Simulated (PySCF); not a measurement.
# C₄H₉BN₂Si: what the fields show

Input file:

```
{"job": {"kind": "nmr", "xc": "PBE0", "basis": "pcSseg-1"}, "charge": 0, "multiplicity": 1}
C      3.740358     0.193614    -0.025597
C      2.609655    -0.206590    -0.095953
Si     0.894829    -0.909119    -0.164848
N      0.051539    -0.636373     1.338633
B     -1.092735     0.138589     1.503077
C     -1.723265     0.867768     0.238971
C     -1.437167     0.207524    -1.110266
N     -0.009990     0.004560    -1.294809
H      4.725926     0.559626     0.029536
H      0.970841    -2.372012    -0.353167
H      0.458325    -1.069190     2.153500
H     -1.559567     0.273783     2.574206
H     -1.310879     1.881279     0.212664
H     -2.804659     0.983378     0.338755
H     -1.984284    -0.745532    -1.167899
H     -1.800267     0.846152    -1.922883
H      0.264341    -0.005428    -2.263830
```

Run with:

```sh
OMP_NUM_THREADS=1 python probes_run.py task.json out
```

Geometry: GFN2-xTB.

Theory: PBE0/pcSseg-1, SCF density, gas phase, non-relativistic in PySCF 2.14.0.

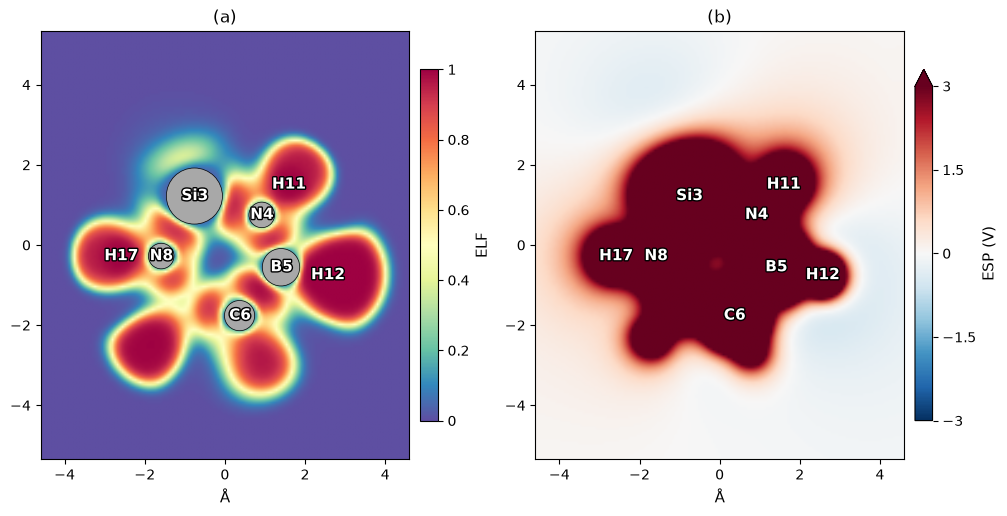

Figure 1. (a) ELF; (b) electrostatic potential on the plane of atoms Si3, N4 and B5. Grey discs cover the atomic cores in the ELF map.

Describe what can be read from this map.

- The section cuts through Si, N, B, C and H sites.
- B–N (1.39 Å): the ELF peaks at about 0.90 between the atoms (a short, strongly polar bond).
- C–B (1.59 Å): the ELF peaks at about 1 between the atoms (a covalent bond).
- Si–N (1.71 Å): the ELF peaks at about 0.90 between the atoms: a shared but strongly polarised pair.
- N–H (1.01 Å): the ELF climbs to about 1 towards the hydrogen, as it does in any bond to H (an ordinary covalent bond to hydrogen).
- In this plane, outside the dense part of the molecule, the potential is most negative (−0.5 V) near H12.

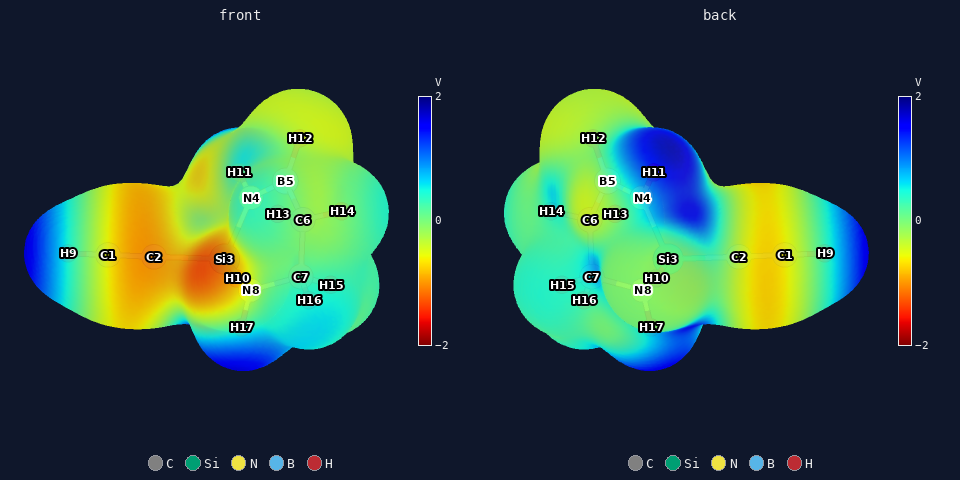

Figure 2. The molecular electrostatic potential painted on the density surface at 0.002 e/bohr³, seen from the front and from behind; the colour scale runs from red (negative) to blue (positive).

Where is the surface potential most negative and most positive?

The most negative region (about −1.3 V) lies over N8, the most positive (about +1.7 V) over H9, H11 and H17. N8 is a likely acceptor of a hydrogen bond.

What dipole moment does the calculation give?

Its dipole moment is 1.08 D.

The PBE0/pcSseg-1 NMR shielding run behind this (17 atoms in its input) took 70 s of wall time on one thread of Arm Neoverse N1, with a peak memory of 0.89 GiB. The host was shared, so the time is rough.
